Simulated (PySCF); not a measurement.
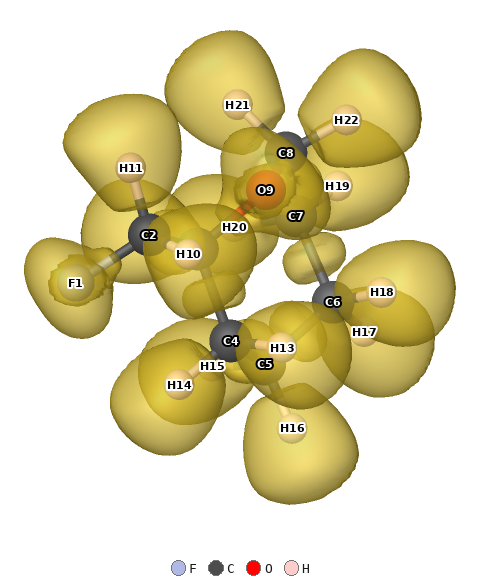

Figure. C$_{7}$H$_{13}$FO. Isosurface of the ELF at 0.75 (yellow), seen at an oblique angle. Only the valence region is drawn (cores and ρ < 0.01 e/Å³ removed).

Geometry: GFN2-xTB.

All numbers below come from CAM-B3LYP/6-31G*, SCF density, gas phase, non-relativistic (PySCF 2.14.0).

```yaml
atoms:
  - { symbol: F, position_ang: [3.3009, 0.4126, 0.8586] }
  - { symbol: C, position_ang: [2.4634, 0.9341, -0.0952] }
  - { symbol: C, position_ang: [1.0301, 0.4375, 0.1233] }
  - { symbol: C, position_ang: [0.9383, -1.0730, -0.1207] }
  - { symbol: C, position_ang: [-0.3923, -1.6757, 0.3230] }
  - { symbol: C, position_ang: [-1.6123, -0.9818, -0.2862] }
  - { symbol: C, position_ang: [-1.8728, 0.3975, 0.3240] }
  - { symbol: C, position_ang: [-1.0569, 1.5187, -0.3369] }
  - { symbol: O, position_ang: [0.2208, 1.1440, -0.7984] }
  - { symbol: H, position_ang: [2.8406, 0.6182, -1.0715] }
  - { symbol: H, position_ang: [2.5103, 2.0235, -0.0097] }
  - { symbol: H, position_ang: [0.7431, 0.6739, 1.1571] }
  - { symbol: H, position_ang: [1.0754, -1.2388, -1.1915] }
  - { symbol: H, position_ang: [1.7543, -1.5636, 0.4126] }
  - { symbol: H, position_ang: [-0.4660, -1.6331, 1.4129] }
  - { symbol: H, position_ang: [-0.4020, -2.7292, 0.0350] }
  - { symbol: H, position_ang: [-2.4876, -1.6108, -0.1105] }
  - { symbol: H, position_ang: [-1.4788, -0.8836, -1.3647] }
  - { symbol: H, position_ang: [-2.9275, 0.6578, 0.2192] }
  - { symbol: H, position_ang: [-1.6558, 0.3566, 1.3937] }
  - { symbol: H, position_ang: [-0.9715, 2.3644, 0.3642] }
  - { symbol: H, position_ang: [-1.5643, 1.8703, -1.2391] }
```

**Describe the localisation domains.**

At this value the surface marks out six regions between bonded C–C atoms (shared pairs), 13 regions around hydrogen nuclei, one region on F in which the atom's valence shell and bonds are merged and one region on O in which the atom's valence shell and bonds are merged.

Values along some short contacts:
C–F (1.37 Å): the ELF peaks at about 0.85 between the atoms, as expected for a shared but strongly polarised pair. C–O (1.41 Å): the ELF peaks at about 0.90 between the atoms; a polar covalent bond.

The CAM-B3LYP/6-31G* NMR shielding run behind this (22 atoms in its input) needed 62 s of wall time on one thread of Arm Neoverse N1, with a peak memory of 0.81 GiB. The host was shared, so the time is rough.
